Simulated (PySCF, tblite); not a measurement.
# C12H16O32Ti6: electronic excitations, NMR shifts

Wanted: electronic excitations, NMR shifts for C12H16O32Ti6.

Programs: tblite 0.8.0 and PySCF 2.14.0, with routines of our own; each step states its level. All values are computed. Atoms count from 0.

## (1) The starting structure

66 atoms, charge 0, multiplicity 1; geometry from: force field, distance geometry or constructed start.

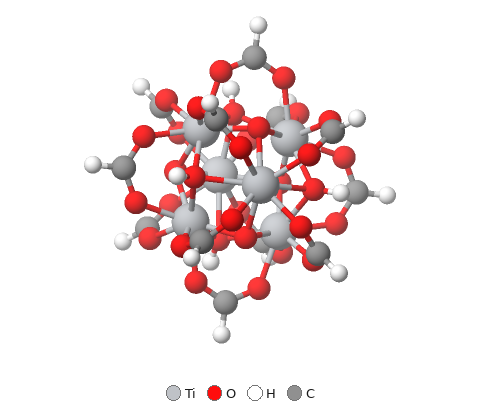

The starting geometry (titanium light grey, oxygen red, hydrogen white, carbon grey); sticks join atoms by distance alone.

## (2) Geometry optimisation with GFN2-xTB

The job: settings as JSON, then the geometry in Å.

```
{"job": {"kind": "relax", "xc": "GFN2-xTB", "basis": "xTB"}, "charge": 0, "multiplicity": 1}
Ti     2.232300    -0.001800    -0.001600
Ti    -0.003200     0.002600     2.220500
Ti     0.005200     2.225100     0.001000
Ti    -2.228100     0.004400    -0.006200
Ti    -0.001000    -0.001200    -2.224000
Ti    -0.003300    -2.227900    -0.002600
O      1.507400     1.509000     1.504000
H      2.070700     2.070000     2.068800
O      1.316000    -1.315400     1.312900
O      1.310500     1.312500    -1.311700
O      1.505200    -1.508500    -1.509400
H      2.064800    -2.069300    -2.067300
O     -1.316700     1.314000     1.318300
O     -1.505100    -1.507900     1.504600
H     -2.069500    -2.062200     2.067500
O     -1.509200     1.507900    -1.501000
H     -2.066900     2.069200    -2.066400
O     -1.314400    -1.316700    -1.314300
O      1.734500     0.001800     3.321600
O      3.321900     0.000900     1.737800
C      2.934900     0.003800     2.938700
H      3.714100     0.001500     3.714800
O      1.738500     3.323700     0.006600
O      3.314900     1.730800    -0.001500
C      2.937700     2.939800     0.000900
H      3.708900     3.714100     0.002500
O      0.000700     3.321400     1.734400
O     -0.000600     1.735700     3.320300
C      0.000600     2.937600     2.935200
H      0.001100     3.715400     3.718400
O     -3.315500     0.000600     1.734000
O     -1.737000     0.001300     3.319300
C     -2.938200     0.000100     2.935300
H     -3.712900    -0.001300     3.718700
O     -3.317900     1.736900    -0.003300
O     -1.734600     3.321300    -0.002900
C     -2.938000     2.937300    -0.004100
H     -3.714100     3.717500    -0.002600
O      1.736200    -0.003900    -3.319200
O      3.314300     0.003400    -1.733900
C      2.937100    -0.002300    -2.933400
H      3.720900    -0.005600    -3.711300
O      0.004900     1.736100    -3.322700
O      0.002600     3.318600    -1.736900
C     -0.003700     2.938900    -2.934800
H     -0.001900     3.716600    -3.718400
O     -1.732700     0.000100    -3.319700
O     -3.319400     0.002600    -1.732800
C     -2.935600     0.000400    -2.937000
H     -3.713100     0.000700    -3.713000
O      1.734200    -3.326400     0.003100
O      3.325700    -1.733800    -0.000300
C      2.936800    -2.937600     0.000100
H      3.711600    -3.716600    -0.003000
O      0.000700    -3.320000     1.736600
O     -0.000500    -1.732100     3.319700
C      0.006600    -2.942900     2.935300
H      0.002700    -3.707400     3.714300
O     -1.735000    -3.319800     0.004000
O     -3.320000    -1.733100    -0.001000
C     -2.941000    -2.936300     0.001500
H     -3.711100    -3.715300    -0.001900
O      0.001700    -3.318400    -1.734300
O     -0.000200    -1.731600    -3.318000
C      0.005700    -2.933900    -2.935200
H     -0.004900    -3.713200    -3.713700
```

Run with:

```bash
$ OMP_NUM_THREADS=8 python large_run.py task.json out
```

This one command runs all jobs of the session in turn.

What it wrote:

```text
step      E/eV     max force
  0   -4760.34522    5.155
  1   -4763.11424    4.712
  2   -4767.59898    3.113
  3   -4769.78490    1.918
  4   -4770.53071    1.226
  5   -4771.10426    1.258
  6   -4771.49159    0.925
  7   -4771.65102    0.359
  8   -4771.68716    0.257
  9   -4771.72816    0.379
 10   -4771.79390    0.537
 11   -4771.83809    0.450
 12   -4771.86115    0.161
 13   -4771.87358    0.173
 14   -4771.89105    0.258
 15   -4771.92064    0.367
 16   -4771.94994    0.315
 17   -4771.96979    0.265
 18   -4771.98317    0.163
 19   -4771.99188    0.147
 20   -4771.99938    0.123
 21   -4772.01185    0.136
 22   -4772.03281    0.267
 23   -4772.07231    0.467
 24   -4772.12687    0.505
 25   -4772.15975    0.268
 26   -4772.16931    0.110
 27   -4772.17265    0.098
 28   -4772.17476    0.092
 29   -4772.17820    0.070
 30   -4772.18340    0.112
 31   -4772.18865    0.116
 32   -4772.19231    0.093
 33   -4772.19428    0.077
 34   -4772.19553    0.067
 35   -4772.19639    0.039
 36   -4772.19672    0.020
```

The steps of the relaxation:

| step | energy from step 0 (eV) | largest force (eV/Å) |
| --- | --- | --- |
| 0 | 0.0000 | 5.1553 |
| 1 | -2.7690 | 4.7124 |
| 2 | -7.2538 | 3.1131 |
| 3 | -9.4397 | 1.9186 |
| 4 | -10.1855 | 1.2255 |
| 5 | -10.7590 | 1.2579 |
| 6 | -11.1464 | 0.9255 |
| 7 | -11.3058 | 0.3592 |
| 8 | -11.3419 | 0.2567 |
| 10 | -11.4487 | 0.5367 |
| 12 | -11.5159 | 0.1602 |
| 14 | -11.5458 | 0.2579 |
| 16 | -11.6047 | 0.3150 |
| 18 | -11.6380 | 0.1626 |
| 21 | -11.6666 | 0.1353 |
| 23 | -11.7271 | 0.4668 |
| 25 | -11.8145 | 0.2676 |
| 27 | -11.8274 | 0.0978 |
| 29 | -11.8330 | 0.0705 |
| 32 | -11.8471 | 0.0933 |
| 33 | -11.8491 | 0.0768 |
| 34 | -11.8503 | 0.0667 |
| 35 | -11.8512 | 0.0398 |
| 36 | -11.8515 | 0.0198 |

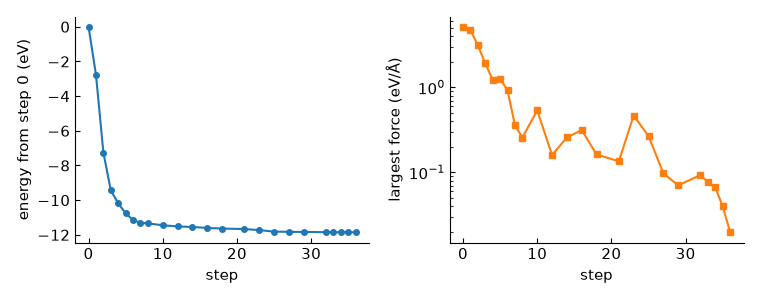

Energy and force, step by step.

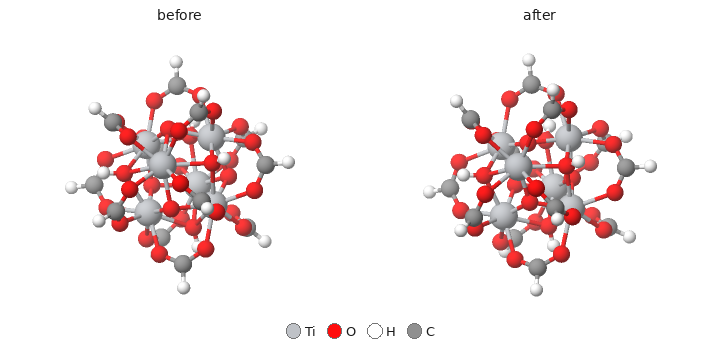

The geometry before (left) and after (right).

Close pairs (by a distance rule), those that changed most:

```
   bond  before (Å)  after (Å)  change (Å)
Ti2–O12       2.077      1.914      -0.163
 Ti1–O8       2.074      1.915      -0.159
 Ti5–O8       2.075      1.916      -0.158
 Ti0–O9       2.072      1.914      -0.158
Ti3–O12       2.074      1.917      -0.156
Ti3–O17       2.072      1.916      -0.156
Ti4–O17       2.070      1.916      -0.154
 Ti0–O8       2.072      1.919      -0.153
```

The end geometry stands in the next job.

## (3) Electronic excitations: TDA PBE0/def2-SVP

The job: settings as JSON, then the geometry in Å.

```
{"job": {"kind": "uv", "basis": "def2-SVP", "grid": 1, "kgrid": 0, "vcut": 1.5, "nstates": 6, "ntriplets": 2, "tda": true, "delta": [], "pop": true, "xc": "PBE0"}, "charge": 0, "multiplicity": 1}
Ti     2.307055     0.003157    -0.000941
Ti     0.001651     0.000022     2.306502
Ti    -0.001020     2.306661     0.000771
Ti    -2.306696    -0.000580    -0.000063
Ti    -0.000288     0.000368    -2.305689
Ti     0.001303    -2.306562     0.000447
O      1.410240     1.410521     1.410726
H      1.970496     1.970668     1.970730
O      0.973589    -0.973205     0.974382
O      0.973968     0.974309    -0.972736
O      1.409905    -1.409589    -1.409892
H      1.969674    -1.970542    -1.969703
O     -0.972989     0.975093     0.972250
O     -1.409634    -1.410269     1.411599
H     -1.970825    -1.970138     1.971186
O     -1.409694     1.410140    -1.410673
H     -1.968896     1.971037    -1.970965
O     -0.973368    -0.972784    -0.972945
O      1.845471    -0.093129     3.433221
O      3.433641    -0.092147     1.845095
C      3.015406    -0.224061     3.014801
H      3.784822    -0.472806     3.783509
O      1.845190     3.434038    -0.093512
O      3.433710     1.846132    -0.093221
C      3.015103     3.016167    -0.223855
H      3.783582     3.785583    -0.474477
O     -0.093909     3.433600     1.845354
O     -0.093450     1.845734     3.433509
C     -0.224890     3.015540     3.015307
H     -0.474178     3.783937     3.784628
O     -3.432876     0.094828     1.843534
O     -1.845746     0.093886     3.433095
C     -3.015075     0.225655     3.013674
H     -3.784263     0.475150     3.782217
O     -3.432557     1.846757     0.093449
O     -1.844143     3.435191     0.093396
C     -3.013901     3.016485     0.224347
H     -3.782824     3.785306     0.473550
O      1.847290     0.093071    -3.432902
O      3.435731     0.092013    -1.844458
C      3.016904     0.223552    -3.014269
H      3.786163     0.473245    -3.782316
O      0.094848     1.843356    -3.432965
O      0.094794     3.432375    -1.845906
C      0.226427     3.013544    -3.015333
H      0.474743     3.782328    -3.784578
O     -1.844984    -0.093042    -3.433238
O     -3.433258    -0.092325    -1.845325
C     -3.015076    -0.223348    -3.015118
H     -3.784497    -0.473439    -3.783424
O      1.843791    -3.432698     0.093480
O      3.431909    -1.844933     0.094103
C      3.013857    -3.014680     0.225038
H      3.782192    -3.784215     0.474425
O      0.092815    -3.433111     1.847121
O      0.092804    -1.844755     3.435613
C      0.223685    -3.014514     3.017012
H      0.475694    -3.783529     3.785577
O     -1.844696    -3.433038    -0.093574
O     -3.432437    -1.844365    -0.093609
C     -3.014416    -3.014419    -0.224369
H     -3.783465    -3.783311    -0.474268
O     -0.095183    -3.432803    -1.845452
O     -0.092567    -1.844110    -3.433396
C     -0.225506    -3.013700    -3.015174
H     -0.474873    -3.782449    -3.783971
```

Method: TDA PBE0/def2-SVP, vertical, gas phase, core orbitals frozen in the response, virtual orbitals cut by energy.

What it wrote:

```text
start: PBE on a coarse grid of 273519 points
cycle   1  E = -7961.5216434101  dE =  1.194e+01  |g| = 4.388e+00  |ddm| = 1.025e+01
cycle   2  E = -7843.4132842904  dE =  1.181e+02  |g| = 2.087e+01  |ddm| = 1.715e+01
cycle   3  E = -7959.6639007152  dE = -1.163e+02  |g| = 5.289e+00  |ddm| = 1.581e+01
cycle   4  E = -7937.0233121139  dE =  2.264e+01  |g| = 1.341e+01  |ddm| = 1.025e+01
cycle   5  E = -7962.2764653653  dE = -2.525e+01  |g| = 4.153e+00  |ddm| = 5.409e+00
cycle   6  E = -7964.1494264717  dE = -1.873e+00  |g| = 2.616e+00  |ddm| = 1.879e+00
cycle   7  E = -7965.4562436805  dE = -1.307e+00  |g| = 6.717e-01  |ddm| = 1.706e+00
cycle   8  E = -7965.4729118133  dE = -1.667e-02  |g| = 5.588e-01  |ddm| = 7.933e-01
cycle   9  E = -7965.5467507487  dE = -7.384e-02  |g| = 1.498e-01  |ddm| = 5.418e-01
cycle  10  E = -7965.5472366969  dE = -4.859e-04  |g| = 1.475e-01  |ddm| = 1.989e-01
cycle  11  E = -7965.5522788506  dE = -5.042e-03  |g| = 3.306e-02  |ddm| = 1.318e-01
cycle  12  E = -7965.5523072649  dE = -2.841e-05  |g| = 3.099e-02  |ddm| = 4.044e-02
cycle  13  E = -7965.5525209869  dE = -2.137e-04  |g| = 7.239e-03  |ddm| = 2.396e-02
final grid: 273519 points
cycle  14  E = -7965.3024274958  dE =  5.259e-02  |g| = 6.981e-01  |ddm| = 1.170e+00
cycle  15  E = -7962.9645122249  dE =  2.338e+00  |g| = 3.520e+00  |ddm| = 3.261e+00
cycle  16  E = -7965.4117834589  dE = -2.447e+00  |g| = 2.830e-01  |ddm| = 2.377e+00
cycle  17  E = -7965.4223320677  dE = -1.055e-02  |g| = 1.561e-01  |ddm| = 2.476e-01
cycle  18  E = -7965.4278514484  dE = -5.519e-03  |g| = 4.049e-02  |ddm| = 1.423e-01
cycle  19  E = -7965.4281410174  dE = -2.896e-04  |g| = 6.766e-03  |ddm| = 3.355e-02
cycle  20  E = -7965.4281488614  dE = -7.844e-06  |g| = 5.026e-03  |ddm| = 8.285e-03
cycle  21  E = -7965.4281663774  dE = -1.752e-05  |g| = 1.592e-03  |ddm| = 5.394e-03
cycle  22  E = -7965.4281605370  dE =  5.840e-06  |g| = 3.891e-04  |ddm| = 1.809e-03
cycle  23  E = -7965.4281590729  dE =  1.464e-06  |g| = 2.667e-04  |ddm| = 4.471e-04
cycle  24  E = -7965.4281581296  dE =  9.433e-07  |g| = 4.685e-05  |ddm| = 2.687e-04
converged SCF energy = -7965.4281581296

Static polarisability (au): isotropic 415.635, principal 415.595 415.635 415.675

Singlet excitations
state   eV       nm        f      main configurations
  1   3.4030    364.3   0.02180   H-1->L 0.41, H-1->L+1 0.22, H-3->L 0.22
  2   3.4036    364.3   0.02176   H-2->L 0.44, H-2->L+1 0.32
  3   3.4044    364.2   0.02153   H-3->L+1 0.37, H-1->L+1 0.26
  4   3.4188    362.7   0.00025   H-1->L 0.28, H-1->L+1 0.25, H-2->L 0.13
  5   3.4193    362.6   0.00004   H-3->L 0.47, H-2->L+1 0.20, H-1->L 0.13
  6   3.4210    362.4   0.00020   H-3->L+1 0.38, H-2->L 0.25, H-2->L+1 0.15

Triplet excitations (Tamm-Dancoff, eV): 3.3234 3.3240
```

Wall time 6.9 min (8 threads of Arm Neoverse N1, shared host); peak memory 8 GiB.

The orbitals next to the gap, with their largest atomic shares:

| orbital | eV | atoms |
| --- | --- | --- |
| HOMO−4 | -8.38 | O27 10 %, O34 10 %, O26 10 % |
| HOMO−3 | -8.22 | O43 6 %, O9 6 %, O39 6 % |
| HOMO−2 | -8.22 | O46 6 %, O63 6 %, O13 5 % |
| HOMO−1 | -8.21 | O30 6 %, O19 6 %, O54 6 % |
| HOMO | -8.17 | O31 4 %, O34 4 %, O26 4 % |
| LUMO | -3.71 | Ti0 27 %, Ti3 27 %, Ti4 19 % |
| LUMO+1 | -3.71 | Ti5 30 %, Ti2 30 %, Ti1 13 % |
| LUMO+2 | -3.21 | Ti3 25 %, Ti0 25 %, Ti1 16 % |
| LUMO+3 | -3.21 | Ti1 26 %, Ti4 25 %, Ti0 14 % |

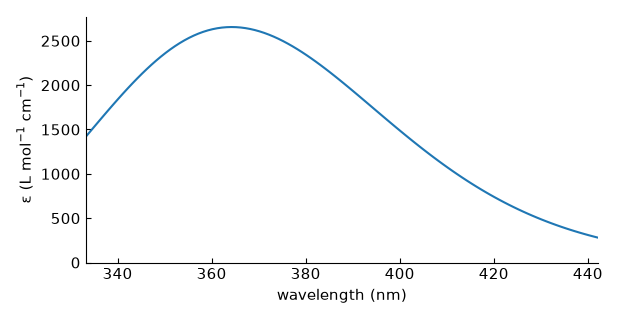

Absorption spectrum: each of the 6 states is a Gaussian band of 0.4 eV half-width at 1/e. Beyond the last state computed it falls off for lack of states.

Ground-state properties from the same run:

```csv
property,computed
dipole moment (D),0.01
polarisability (Å³),61.59
HOMO–LUMO gap (eV),4.46
−ε(HOMO) (eV),8.17
```

(Part 1 of 2 ends here.)
